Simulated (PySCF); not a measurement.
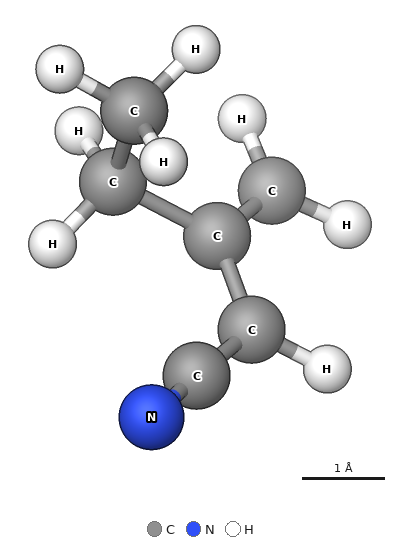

*The input geometry (ball-and-stick view, seen at a tilt).*

Bond lengths as drawn: C–C 1.36 to 1.53 Å, C–H 1.08 to 1.10 Å and C–N 1.17 Å.

NMR shielding calculation of C6H8N (charge −1)

C6H8N, charge −1, computed with GIAO PBE0/pcSseg-1 NMR shielding, non-relativistic, gas phase (PySCF 2.14.0).

The geometry comes from this level: GFN2-xTB. Figures and captions count atoms from 1; the log counts them from 0 in places.

**Input file**
```
{"job": {"kind": "nmr", "xc": "PBE0", "basis": "pcSseg-1"}, "charge": -1, "multiplicity": 1}
C      0.350014    -1.835006    -0.785617
C      0.392664    -0.712634    -0.023473
C      1.576548    -0.062472     0.375525
C      1.623253     1.060340     1.145543
N      1.700305     2.024114     1.805038
C     -0.914715    -0.085893     0.412270
C     -1.281717     1.096137    -0.484587
H      1.247680    -2.316824    -1.144202
H     -0.584762    -2.298280    -1.068167
H      2.531242    -0.470350     0.053254
H     -0.827569     0.271674     1.442793
H     -1.717666    -0.831272     0.373351
H     -0.515088     1.863399    -0.404322
H     -1.343384     0.774702    -1.524238
H     -2.241219     1.530354    -0.195082
```

The first line tells a small driver script what to run in PySCF; the rest is the geometry in Å.

Hardware: 1 CPU thread, shared host.

Run as:
```bash
OMP_NUM_THREADS=1 python <driver script> task.json out
```

**Output**
```
coarse grid: 12544 points
cycle   1  E = -287.6643918892  dE =  8.197e-01  |g| = 5.955e-01  |ddm| = 3.592e+00
cycle   2  E = -287.6209403440  dE =  4.345e-02  |g| = 7.823e-01  |ddm| = 1.736e+00
cycle   3  E = -287.7549825376  dE = -1.340e-01  |g| = 2.274e-01  |ddm| = 9.732e-01
cycle   4  E = -287.7666052830  dE = -1.162e-02  |g| = 4.142e-02  |ddm| = 2.219e-01
cycle   5  E = -287.7669199149  dE = -3.146e-04  |g| = 1.923e-02  |ddm| = 6.012e-02
cycle   6  E = -287.7670149620  dE = -9.505e-05  |g| = 2.562e-03  |ddm| = 2.132e-02
cycle   7  E = -287.7670163896  dE = -1.428e-06  |g| = 8.939e-04  |ddm| = 3.227e-03
final grid: 121216 points
cycle   8  E = -287.8092046944  dE = -3.572e-05  |g| = 7.542e-03  |ddm| = 3.346e-02
cycle   9  E = -287.8092016239  dE =  3.070e-06  |g| = 8.359e-03  |ddm| = 1.544e-02
cycle  10  E = -287.8092195660  dE = -1.794e-05  |g| = 9.130e-04  |ddm| = 8.002e-03
cycle  11  E = -287.8092197622  dE = -1.961e-07  |g| = 2.068e-04  |ddm| = 9.903e-04
cycle  12  E = -287.8092197699  dE = -7.734e-09  |g| = 1.039e-04  |ddm| = 2.412e-04
cycle  13  E = -287.8092197723  dE = -2.362e-09  |g| = 4.548e-05  |ddm| = 1.322e-04
cycle  14  E = -287.8092197727  dE = -4.230e-10  |g| = 1.248e-05  |ddm| = 4.720e-05
```

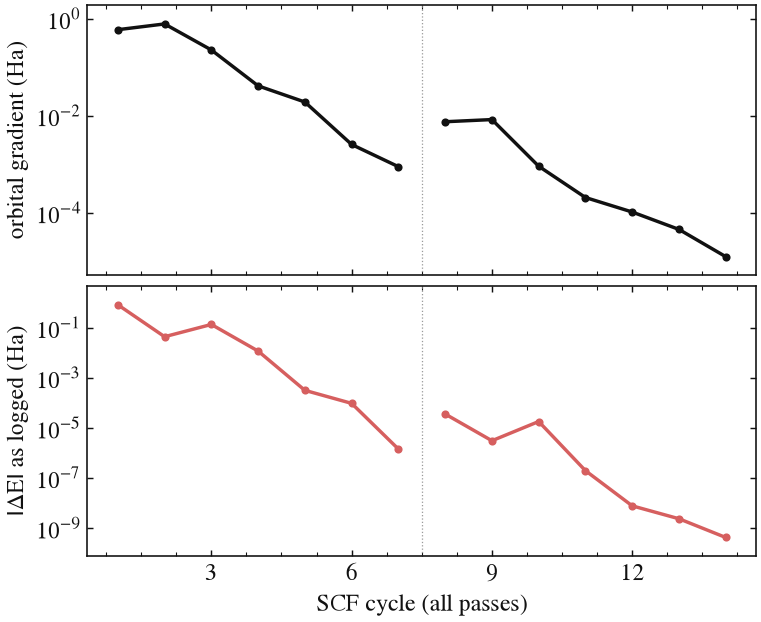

*Convergence of the self-consistent field: orbital gradient and size of the energy change against the SCF cycle. The dotted line marks the change from a coarse to the final integration grid.*

The first 7 cycles use a coarse grid, the final grid takes over at cycle 8, and the field converges after 14 cycles in all.

```
converged SCF energy = -287.8092197727

GIAO shielding tensors (ppm)
atom      isotropic    diamagn.    paramagn.     s11        s22        s33       span
  0 C      122.652     251.433    -128.780     51.876    141.104    174.977    123.100
  1 C       24.752     254.944    -230.192    -85.664     -4.948    164.869    250.533
  2 C      149.273     252.360    -103.087    110.271    150.260    187.286     77.015
  3 C       47.567     257.073    -209.506    -63.599    -57.054    263.355    326.954
  4 N      -26.063     346.778    -372.841   -197.732    -17.429    136.971    334.704
  5 C      151.186     246.677     -95.491    134.744    147.623    171.189     36.445
  6 C      166.355     248.082     -81.727    149.293    164.850    184.922     35.629
  7 H       28.838      32.350      -3.512     26.217     27.604     32.693      6.477
  8 H       29.235      32.862      -3.627     26.125     26.829     34.751      8.626
  9 H       29.168      31.649      -2.481     24.150     30.751     32.603      8.453
 10 H       29.231      32.184      -2.953     26.107     28.522     33.065      6.958
 11 H       30.264      32.290      -2.027     26.156     29.616     35.019      8.863
 12 H       29.716      31.658      -1.942     24.841     30.066     34.240      9.399
 13 H       30.965      31.142      -0.178     27.129     29.724     36.041      8.913
 14 H       31.098      30.479       0.619     27.209     28.285     37.802     10.593
```

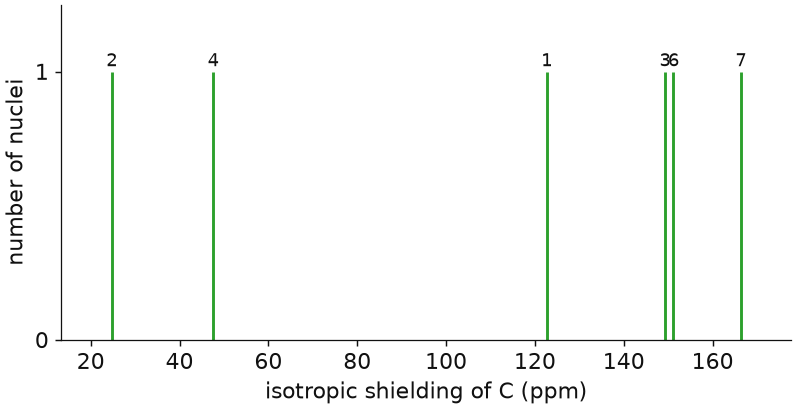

*Isotropic shieldings of the carbon nuclei in this fixed geometry, labelled by atom number; shielding grows to the right, so chemical shift grows to the left.*

The least shielded is C2 (24.8 ppm), the most shielded C7 (166.4 ppm).

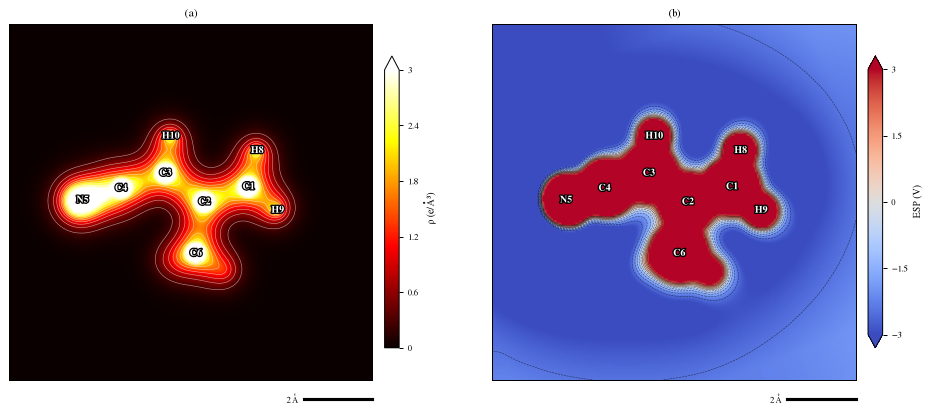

*(a) electron density; (b) electrostatic potential on the plane of atoms C2, C3 and H10.*

Atoms in the plane: C, N and H. C–N (1.17 Å): ρ is about 3.4 e/Å³ halfway. C–H (1.08 Å): ρ at the midpoint is about 1.9 e/Å³. C–C (1.41 Å): ρ at the midpoint is about 2 e/Å³.

**Key numbers**

- outcome: converged
- total energy: −287.809220 hartree
- HOMO: 0.24 eV
- LUMO: 5.16 eV
- isotropic shielding, C: 24.8 to 166.4 ppm
- isotropic shielding, N: −26.1 ppm
- isotropic shielding, H: 28.8 to 31.1 ppm
- wall time: 30 s
- peak memory: 0.73 GiB

**Remarks**

The highest filled orbital lies above zero: either the extra electron isn't bound at this level, or the self-interaction error of the functional lifts the level.

Hardware: one thread of Arm Neoverse V1. The machine was shared with other jobs.
